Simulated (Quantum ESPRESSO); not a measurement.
# AlP/GaP(110) interfaces, stepped through the in-plane cubic lattice constant, part 3 of 10

What law, if any, do the results for AlP/GaP(110) interfaces follow against the in-plane cubic lattice constant?

Quantum ESPRESSO 7.5; plane-wave DFT, PBE, GBRV ultrasoft pseudopotentials.

So far. Step 2 (Relaxing cell and ions, 5.43 Å):  The last row is no step: it is a fresh SCF in the final cell with a new plane-wave basis, +0 meV from the row before.

The structure was built from a prototype and need not be the compound's stable phase.

**5. Variable-cell relaxation, 5.43 Å**

System of this step: GaP, held at a = 5.43 Å in the (110) plane. It takes space group Imm2 (No. 44, orthorhombic). The conventional cell has a = 3.840 Å, b = 3.938 Å, c = 5.430 Å, α = 90.00°, β = 90.00°, γ = 90.00°. Nearest to Ga lie 4 P at 2.35 to 2.39 Å. P has 4 Ga at 2.35 to 2.39 Å nearest. Farther neighbours are not listed.

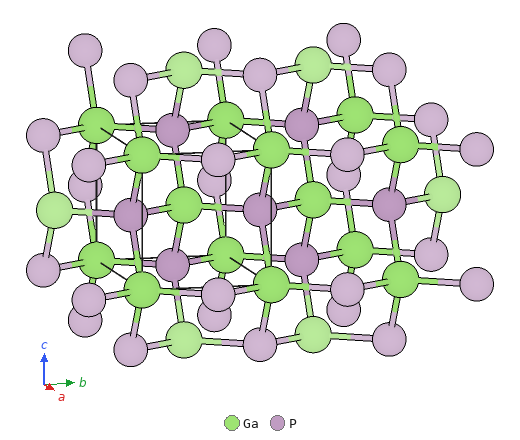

The cell of this step (gallium green, phosphorus pink). 1×2×1 cells are drawn. Some periodic images of atoms are drawn too.

m0.relax.in reads:

```
&control
  prefix = 'm0.relax'
  outdir = './out'
  pseudo_dir = './pseudo'
  nstep = 70
  forc_conv_thr = 0.0004
  calculation = 'vc-relax'
/
&system
  ibrav = 0
  nat = 4
  ntyp = 2
  ecutwfc = 48
  ecutrho = 240
  occupations = 'smearing'
  smearing = 'fd'
  degauss = 0.002
/
&electrons
  conv_thr = 1e-09
  mixing_beta = 0.4
  electron_maxstep = 120
/
&ions
/
&cell
  cell_dofree = 'z'
  press_conv_thr = 0.4
/
ATOMIC_SPECIES
  Ga  69.7230  ga_pbe_v1.4.uspp.F.UPF
  P   30.9738  p_pbe_v1.5.uspp.F.UPF
CELL_PARAMETERS angstrom
  5.43000000000000 0.00000000000000 0.00000000000000
  0.00000000000000 3.83958982184295 0.00000000000000
  0.00000000000000 0.00000000000000 3.93788332128213
ATOMIC_POSITIONS crystal
  Ga  0.000000000000 0.000000000000 0.000000000000
  P   0.250000000000 0.500000000000 0.000000000000
  Ga  0.500000000000 0.500000000000 0.500000000000
  P   0.750000000000 0.000000000000 0.500000000000
K_POINTS automatic
  3 4 4 0 0 0
```

The run is started by

```bash
> OMP_NUM_THREADS=1 mpirun -n 4 pw.x -nk 2 -in m0.relax.in > m0.relax.out
```

What it wrote:

```text
[banner, memory and clock lines left out]
Program PWSCF v.7.5 starts

          URL

     Found identity + ( -0.5000 -0.5000 -0.5000) symmetry
     This is a supercell, fractional translations are disabled
     Message from routine setup:
     using ibrav=0 with symmetry is DISCOURAGED, use correct ibrav instead

     bravais-lattice index     =            0
     lattice parameter (alat)  =      10.2612  a.u.
     unit-cell volume          =     554.0438 (a.u.)^3
     number of atoms/cell      =            4
     number of atomic types    =            2
     number of electrons       =        48.00
     number of Kohn-Sham states=           29
     kinetic-energy cutoff     =      48.0000  Ry
     charge density cutoff     =     240.0000  Ry
     scf convergence threshold =      1.0E-09
     mixing beta               =       0.4000
     number of iterations used =            8  plain     mixing
     energy convergence thresh.=      1.0E-04
     force convergence thresh. =      4.0E-04
     press convergence thresh. =      4.0E-01
     Exchange-correlation=  SLA  PW   PBX  PBC
                           (   1   4   3   4   0   0   0)
     nstep                     =           70

     celldm(1)=  10.261213  celldm(2)=   0.000000  celldm(3)=   0.000000
     celldm(4)=   0.000000  celldm(5)=   0.000000  celldm(6)=   0.000000

     crystal axes: (cart. coord. in units of alat)
               a(1) = (   1.000000   0.000000   0.000000 )
               a(2) = (   0.000000   0.707107   0.000000 )
               a(3) = (   0.000000   0.000000   0.725209 )

     reciprocal axes: (cart. coord. in units 2 pi/alat)
               b(1) = (  1.000000  0.000000  0.000000 )
               b(2) = (  0.000000  1.414214  0.000000 )
               b(3) = (  0.000000  0.000000  1.378913 )

     PseudoPot. # 1 for Ga read from file:
     ./pseudo/ga_pbe_v1.4.uspp.F.UPF
     Pseudo is Ultrasoft + core correction, Zval = 19.0
     Generated by new atomic code, or converted to UPF format
     Using radial grid of  871 points,  6 beta functions with:
                l(1) =   0
                l(2) =   0
                l(3) =   1
                l(4) =   1
                l(5) =   2
                l(6) =   2
     Q(r) pseudized with  8 coefficients,  rinner =    1.250   1.250   1.250
                                                       1.250   1.250

     PseudoPot. # 2 for P  read from file:
     ./pseudo/p_pbe_v1.5.uspp.F.UPF
     Pseudo is Ultrasoft + core correction, Zval =  5.0
     Generated by new atomic code, or converted to UPF format
     Using radial grid of  903 points,  6 beta functions with:
                l(1) =   0
                l(2) =   0
                l(3) =   1
                l(4) =   1
                l(5) =   2
                l(6) =   2
     Q(r) pseudized with  8 coefficients,  rinner =    1.300   1.300   1.300
                                                       1.300   1.300

     atomic species   valence    mass     pseudopotential
     Ga               19.00    69.72300     Ga( 1.00)
     P                 5.00    30.97380     P ( 1.00)

      4 Sym. Ops. (no inversion) found

   Cartesian axes

     site n.     atom                  positions (alat units)
         1        Ga     tau(   1) = (   0.0000000   0.0000000   0.0000000  )
         2        P      tau(   2) = (   0.2500000   0.3535534   0.0000000  )
         3        Ga     tau(   3) = (   0.5000000   0.3535534   0.3626044  )
         4        P      tau(   4) = (   0.7500000   0.0000000   0.3626044  )

     number of k points=    18  Fermi-Dirac smearing, width (Ry)=  0.0020
                       cart. coord. in units 2pi/alat
        k(    1) = (   0.0000000   0.0000000   0.0000000), wk =   0.0416667
        k(    2) = (   0.0000000   0.0000000   0.3447283), wk =   0.0833333
        k(    3) = (   0.0000000   0.0000000  -0.6894567), wk =   0.0416667
        k(    4) = (   0.0000000   0.3535534   0.0000000), wk =   0.0833333
        k(    5) = (   0.0000000   0.3535534   0.3447283), wk =   0.1666667
        k(    6) = (   0.0000000   0.3535534  -0.6894567), wk =   0.0833333
        k(    7) = (   0.0000000  -0.7071068   0.0000000), wk =   0.0416667
        k(    8) = (   0.0000000  -0.7071068   0.3447283), wk =   0.0833333
        k(    9) = (   0.0000000  -0.7071068  -0.6894567), wk =   0.0416667
        k(   10) = (   0.3333333   0.0000000   0.0000000), wk =   0.0833333
        k(   11) = (   0.3333333   0.0000000   0.3447283), wk =   0.1666667
        k(   12) = (   0.3333333   0.0000000  -0.6894567), wk =   0.0833333
        k(   13) = (   0.3333333   0.3535534   0.0000000), wk =   0.1666667
        k(   14) = (   0.3333333   0.3535534   0.3447283), wk =   0.3333333
        k(   15) = (   0.3333333   0.3535534  -0.6894567), wk =   0.1666667
        k(   16) = (   0.3333333  -0.7071068   0.0000000), wk =   0.0833333
        k(   17) = (   0.3333333  -0.7071068   0.3447283), wk =   0.1666667
        k(   18) = (   0.3333333  -0.7071068  -0.6894567), wk =   0.0833333

     Dense  grid:    34745 G-vectors     FFT dimensions: (  54,  36,  40)

     Smooth grid:    24845 G-vectors     FFT dimensions: (  45,  36,  36)

     Initial potential from superposition of free atoms

     starting charge      45.9997, renormalised to      48.0000
     Starting wfcs are   32 randomized atomic wfcs

     per-process dynamical memory:    46.1 Mb

     Self-consistent Calculation

     iteration #  1     ecut=    48.00 Ry     beta= 0.40
     Davidson diagonalization with overlap
     ethr =  1.00E-02,  avg # of iterations =  3.7

     total energy              =    -856.05895133 Ry
     estimated scf accuracy    <      14.20348653 Ry

     iteration #  2     ecut=    48.00 Ry     beta= 0.40
     Davidson diagonalization with overlap
     ethr =  1.00E-02,  avg # of iterations =  3.0

     total energy              =    -861.72124062 Ry
     estimated scf accuracy    <       1.83076650 Ry

     iteration #  3     ecut=    48.00 Ry     beta= 0.40
     Davidson diagonalization with overlap
     ethr =  3.81E-03,  avg # of iterations =  2.0

     total energy              =    -861.78232974 Ry
     estimated scf accuracy    <       0.20589996 Ry

     iteration #  4     ecut=    48.00 Ry     beta= 0.40
     Davidson diagonalization with overlap
     ethr =  4.29E-04,  avg # of iterations =  2.0

     total energy              =    -861.83855091 Ry
     estimated scf accuracy    <       0.00451371 Ry

     iteration #  5     ecut=    48.00 Ry     beta= 0.40
     Davidson diagonalization with overlap
     ethr =  9.40E-06,  avg # of iterations =  6.1

[...]
iteration # 12     ecut=    48.00 Ry     beta= 0.40
     Davidson diagonalization with overlap
     ethr =  1.86E-12,  avg # of iterations =  3.4

     total energy              =    -861.83947326 Ry
     estimated scf accuracy    <          2.4E-10 Ry

     iteration # 13     ecut=    48.00 Ry     beta= 0.40
     Davidson diagonalization with overlap
     ethr =  5.00E-13,  avg # of iterations =  2.6

     End of self-consistent calculation

          k = 0.0000 0.0000 0.0000 (  3075 PWs)   bands (ev):

   -86.4414 -86.4407 -86.4347 -86.4346 -86.4338 -86.4334  -6.9963  -6.8844
    -6.8828  -6.8783  -6.8238  -6.8220  -6.8162  -6.7878  -6.7823  -6.7602
    -4.8225  -1.8642   0.9289   4.7695   5.0304   7.4953   7.6256   7.6579
     9.0945   9.3055   9.4784  11.3627  11.4857

          k = 0.0000 0.0000 0.3458 (  3084 PWs)   bands (ev):

   -86.4413 -86.4410 -86.4348 -86.4347 -86.4337 -86.4335  -6.9804  -6.9131
    -6.8749  -6.8658  -6.8352  -6.8307  -6.8077  -6.7858  -6.7842  -6.7689
    -4.3163  -1.9527   1.1160   3.6794   4.7787   5.4398   6.2584   7.3730
     9.8920  10.7039  11.9906  12.0387  12.0889

          k = 0.0000 0.0000-0.6916 (  3108 PWs)   bands (ev):

   -86.4413 -86.4413 -86.4348 -86.4348 -86.4337 -86.4337  -6.9538  -6.9538
    -6.8524  -6.8524  -6.8519  -6.8519  -6.7880  -6.7880  -6.7817  -6.7817
    -3.0194  -3.0194   2.2278   2.2278   4.2639   4.2639   6.4502   6.4502
    10.8255  10.8255  13.3428  13.3428  13.4865

          k = 0.0000 0.3536 0.0000 (  3094 PWs)   bands (ev):

   -86.4413 -86.4410 -86.4347 -86.4346 -86.4338 -86.4338  -6.9819  -6.9181
    -6.8725  -6.8642  -6.8398  -6.8254  -6.8064  -6.7854  -6.7847  -6.7701
    -4.2874  -1.8819   1.1227   3.7558   4.8807   5.2055   6.3406   7.2241
     9.5614  10.3789  11.8755  11.8790  12.5341

          k = 0.0000 0.3536 0.3458 (  3104 PWs)   bands (ev):

   -86.4413 -86.4410 -86.4348 -86.4347 -86.4338 -86.4337  -6.9786  -6.9494
    -6.8518  -6.8481  -6.8441  -6.8242  -6.8017  -6.7993  -6.7757  -6.7744
    -3.8022  -1.8018   1.0933   3.9049   4.0656   4.2321   5.9423   5.9680
     9.8130  11.2805  12.1633  12.4267  13.5601

          k = 0.0000 0.3536-0.6916 (  3120 PWs)   bands (ev):

   -86.4413 -86.4413 -86.4349 -86.4349 -86.4338 -86.4338  -6.9770  -6.9770
    -6.8379  -6.8379  -6.8308  -6.8308  -6.8047  -6.8047  -6.7722  -6.7722
    -2.5802  -2.5802   1.8108   1.8108   4.5996   4.5996   5.1470   5.1470
    10.4714  10.4714  11.1340  11.1340  14.2372

          k = 0.0000-0.7071 0.0000 (  3100 PWs)   bands (ev):

   -86.4412 -86.4412 -86.4347 -86.4347 -86.4338 -86.4338  -6.9601  -6.9601
    -6.8523  -6.8523  -6.8484  -6.8484  -6.7846  -6.7846  -6.7842  -6.7842
    -2.9238  -2.9238   2.2376   2.2376   4.3029   4.3029   6.2763   6.2763
    10.5341  10.5341  13.2355  13.2355  13.3505

          k = 0.0000-0.7071 0.3458 (  3114 PWs)   bands (ev):

   -86.4413 -86.4413 -86.4347 -86.4347 -86.4338 -86.4338  -6.9799  -6.9799
    -6.8372  -6.8372  -6.8304  -6.8304  -6.8046  -6.8046  -6.7711  -6.7711
    -2.5178  -2.5178   1.7732   1.7732   4.6125   4.6125   5.1381   5.1381
    10.4232  10.4232  11.0063  11.0063  13.8111

          k = 0.0000-0.7071-0.6916 (  3120 PWs)   bands (ev):

   -86.4413 -86.4412 -86.4348 -86.4348 -86.4339 -86.4339  -6.9986  -6.9986
    -6.8186  -6.8186  -6.8182  -6.8182  -6.8161  -6.8161  -6.7654  -6.7654
    -1.9110  -1.9110   0.8610   0.8610   4.9662   4.9662   4.9794   4.9794
     9.2923   9.2923   9.4577   9.4577  18.0057

          k = 0.3333 0.0000 0.0000 (  3104 PWs)   bands (ev):

   -86.4414 -86.4412 -86.4348 -86.4347 -86.4337 -86.4336  -6.9724  -6.9151
    -6.8694  -6.8668  -6.8382  -6.8336  -6.8137  -6.7954  -6.7768  -6.7657
    -4.3470  -3.0560   2.6241   5.2342   5.3611   5.4853   6.4738   6.6889
     9.2794  10.3047  10.5090  11.3631  12.9142

          k = 0.3333 0.0000 0.3458 (  3092 PWs)   bands (ev):

   -86.4412 -86.4411 -86.4348 -86.4347 -86.4337 -86.4336  -6.9650  -6.9303
    -6.8669  -6.8644  -6.8468  -6.8454  -6.8007  -6.7891  -6.7777  -6.7695
    -3.8843  -2.7785   1.7344   3.2150   4.8958   5.8244   6.7611   6.8780
     9.8452  10.3058  12.1383  12.2574  12.6334

          k = 0.3333 0.0000-0.6916 (  3078 PWs)   bands (ev):

   -86.4412 -86.4412 -86.4347 -86.4347 -86.4336 -86.4336  -6.9573  -6.9573
    -6.8586  -6.8586  -6.8556  -6.8556  -6.7839  -6.7839  -6.7757  -6.7757
    -2.8826  -2.8826   1.2303   1.2303   5.9377   5.9377   6.5144   6.5144
     9.8964   9.8964  12.2935  12.2936  12.5680

          k = 0.3333 0.3536 0.0000 (  3114 PWs)   bands (ev):

   -86.4413 -86.4411 -86.4347 -86.4347 -86.4339 -86.4338  -6.9674  -6.9346
    -6.8642  -6.8641  -6.8501  -6.8413  -6.7993  -6.7879  -6.7785  -6.7702
    -3.8533  -2.7351   1.8189   3.3363   4.8901   5.6003   6.5731   6.8283
     9.6828  10.0285  12.2565  12.4811  12.5306

          k = 0.3333 0.3536 0.3458 (  3093 PWs)   bands (ev):

   -86.4412 -86.4411 -86.4347 -86.4347 -86.4338 -86.4338  -6.9675  -6.9501
    -6.8572  -6.8507  -6.8502  -6.8375  -6.7946  -6.7916  -6.7787  -6.7774
    -3.4071  -2.4439   1.6305   2.8955   3.8369   4.8671   5.7873   6.4916
    10.8921  11.1604  12.0050  12.9482  12.9828

          k = 0.3333 0.3536-0.6916 (  3102 PWs)   bands (ev):

   -86.4412 -86.4412 -86.4348 -86.4348 -86.4338 -86.4338  -6.9701  -6.9701
    -6.8483  -6.8483  -6.8372  -6.8372  -6.7936  -6.7936  -6.7769  -6.7769
    -2.4614  -2.4614   1.3575   1.3575   4.4090   4.4090   5.7140   5.7140
    10.3502  10.3502  12.7737  12.7737  14.0361

          k = 0.3333-0.7071 0.0000 (  3092 PWs)   bands (ev):

   -86.4412 -86.4412 -86.4346 -86.4346 -86.4338 -86.4338  -6.9646  -6.9646
    -6.8556  -6.8556  -6.8550  -6.8550  -6.7805  -6.7805  -6.7771  -6.7771
    -2.7862  -2.7862   1.2684   1.2684   5.9137   5.9137   6.3410   6.3410
     9.6384   9.6384  12.2427  12.2427  12.3918

          k = 0.3333-0.7071 0.3458 (  3110 PWs)   bands (ev):

   -86.4412 -86.4412 -86.4348 -86.4347 -86.4339 -86.4339  -6.9738  -6.9738
    -6.8473  -6.8473  -6.8371  -6.8371  -6.7932  -6.7932  -6.7754  -6.7754
    -2.3993  -2.3993   1.3551   1.3551   4.3729   4.3729   5.6692   5.6692
    10.3093  10.3093  12.6417  12.6417  13.9678

          k = 0.3333-0.7071-0.6916 (  3120 PWs)   bands (ev):

   -86.4412 -86.4412 -86.4349 -86.4349 -86.4339 -86.4339  -6.9851  -6.9851
    -6.8374  -6.8374  -6.8216  -6.8216  -6.8024  -6.8024  -6.7744  -6.7744
    -1.8420  -1.8420   1.0121   1.0121   4.2757   4.2757   4.3797   4.3797
    11.1290  11.1290  11.2867  11.2867  15.2328

     the Fermi energy is     8.4349 ev

!    total energy              =    -861.83947326 Ry
     estimated scf accuracy    <          3.6E-12 Ry
     smearing contrib. (-TS)   =      -0.00000000 Ry
     internal energy E=F+TS    =    -861.83947326 Ry

     The total energy is F=E-TS. E is the sum of the following terms:
     one-electron contribution =    -795.23953959 Ry
     hartree contribution      =     414.26583274 Ry
     xc contribution           =    -108.99488433 Ry
     ewald contribution        =    -371.87088207 Ry

     convergence has been achieved in  13 iterations

     Forces acting on atoms (cartesian axes, Ry/au):

     atom    1 type  1   force =    -0.00010057    0.00000000    0.00000000
     atom    2 type  2   force =     0.00010039    0.00000000    0.00000000
     atom    3 type  1   force =    -0.00010029    0.00000000    0.00000000
     atom    4 type  2   force =     0.00010047    0.00000000    0.00000000

     Total force =     0.000201     Total SCF correction =     0.000005

     Computing stress (Cartesian axis) and pressure

          total   stress  (Ry/bohr**3)                   (kbar)     P=       14.33
   0.00008890   0.00000000   0.00000000           13.08        0.00        0.00
   0.00000000   0.00020319   0.00000000            0.00       29.89        0.00
   0.00000000   0.00000000   0.00000009            0.00        0.00        0.01

     XML data file, charge density, pseudopotentials, collected wavefunctions

                                        0.00s GPU  (    2330 calls)
```

Wall time 45 s (4 MPI ranks of Arm Neoverse V2, shared host); peak memory 0.36 GiB.

The steps of the relaxation:

| step | energy less that of the first step (eV) | largest force (eV/Å) | volume (Å³) |
| --- | --- | --- | --- |
| 1 | 0.0000 | 0.1864 | 82.10 |
| 2 | -0.0028 | 0.1036 | 81.96 |
| 3 | -0.0039 | 0.0002 | 81.82 |
| 4 | -0.0040 | 0.0025 | 81.83 |
| 5 | -0.0040 | 0.0026 | 81.85 |
| 6 | -0.0036 | 0.0026 | 81.85 |

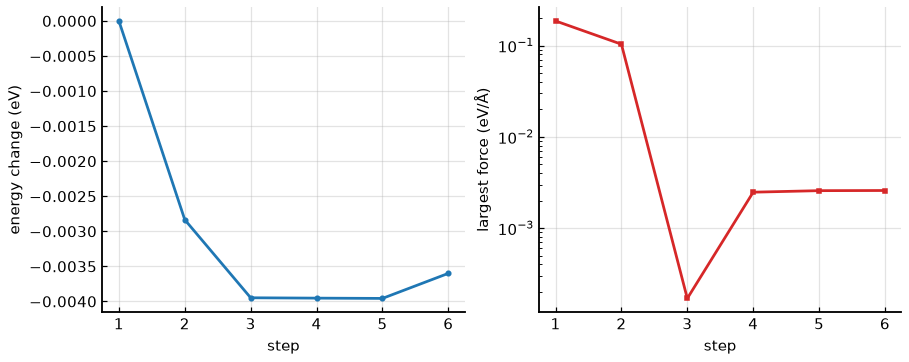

Energy and largest force along the relaxation.

| cell as run | before | after | change |
| --- | --- | --- | --- |
| a (Å) | 5.430 | 5.430 | +0.0 % |
| b (Å) | 3.840 | 3.840 | +0.0 % |
| c (Å) | 3.938 | 3.926 | -0.3 % |
| volume (Å³/atom) | 20.53 | 20.46 | -0.3 % |

Final coordinates:

```cif
data_structure
_symmetry_space_group_name_H-M 'P 1'
_symmetry_Int_Tables_number 1
_cell_length_a 5.4300
_cell_length_b 3.8396
_cell_length_c 3.9259
_cell_angle_alpha 90.000
_cell_angle_beta 90.000
_cell_angle_gamma 90.000
_cell_volume 81.85
loop_
_atom_site_label
_atom_site_type_symbol
_atom_site_fract_x
_atom_site_fract_y
_atom_site_fract_z
_atom_site_occupancy
Ga1 Ga 0.99845 0.00000 0.00000 1
P2 P 0.25155 0.50000 0.00000 1
Ga3 Ga 0.49845 0.50000 0.50000 1
P4 P 0.75155 0.00000 0.50000 1
```

 The last row is no step: it is a fresh SCF in the final cell with a new plane-wave basis, +0 meV from the row before.

Numbers from this step:

| Item | Value |
| --- | --- |
| free energy | -11725.9234 eV |
| Fermi energy | 8.435 eV |

(Continued in part 4 of 10.)

[Logs are printed without paths, hosts, clocks, repeated set-up lines and the standing remarks that a program may print on its own settings, such as how far it seeks lower states.]

[Hosts, paths, dates, database ids (printed as entryN), source tags and the programs' standing remarks are cut or masked in the printed files.]

[Maps of the electrostatic potential energy from the unnamed code leave out the sawtooth potential of an applied field or a dipole correction, so their vacuum need not be flat; planar profiles and work functions include it.]
